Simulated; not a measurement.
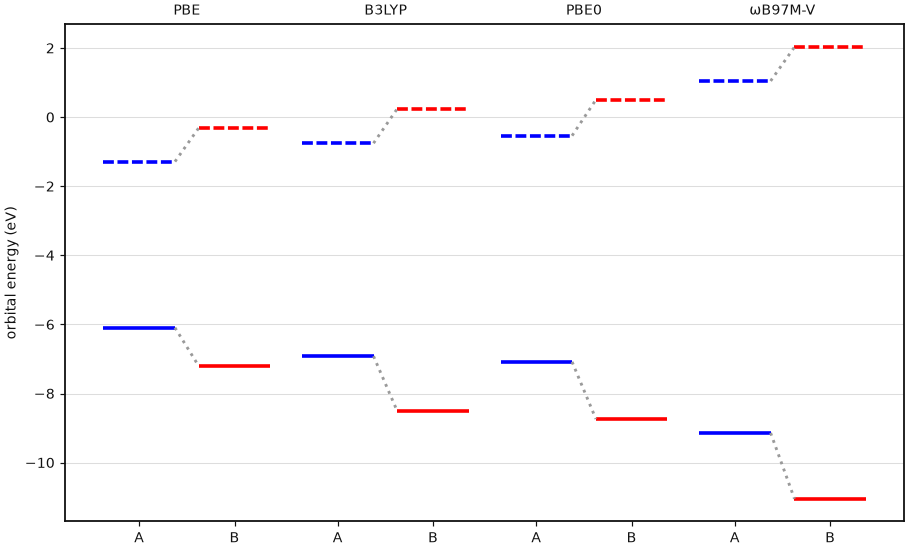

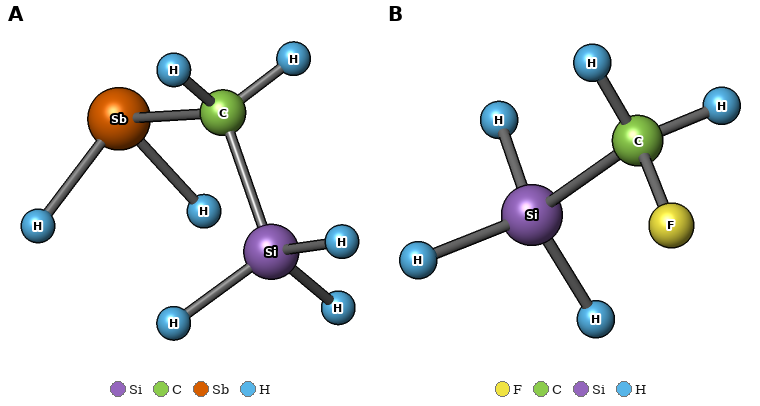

One change: A, CH₇SbSi (SMILES [SiH3][CH2][SbH2]), becomes B, CH₅FSi (SMILES FC[SiH3]). SbH₂ on C is replaced by F. HOMO (solid) and LUMO (dashed) computed in def2-TZVPP at PBE0-D4/def2-TZVP geometries, both minima by their frequencies, gas phase. Empty levels above zero depend strongly on the basis.

What does the change do to HOMO and LUMO?

Answer. PBE: the HOMO falls by 1.11 eV, the LUMO rises by 0.98 eV, and the separation goes from 4.81 to 6.90 eV. B3LYP: the HOMO falls by 1.60 eV, the LUMO rises by 1.00 eV, and the separation goes from 6.16 to 8.76 eV. PBE0: the HOMO falls by 1.65 eV, the LUMO rises by 1.04 eV, and the separation goes from 6.55 to 9.24 eV. ωB97M-V: the HOMO falls by 1.91 eV, the LUMO rises by 0.98 eV, and the separation goes from 10.19 to 13.08 eV.

Do the functionals agree on the effect?

Answer. They agree on the direction for both levels; the HOMO shift lies between −1.91 and −1.11 eV and the LUMO shift between 0.98 and 1.04 eV, while the separations themselves differ by up to 6.2 eV between functionals.

Caveats: core potentials past krypton; spin-orbit coupling is left out, and with Sb it can shift these values.
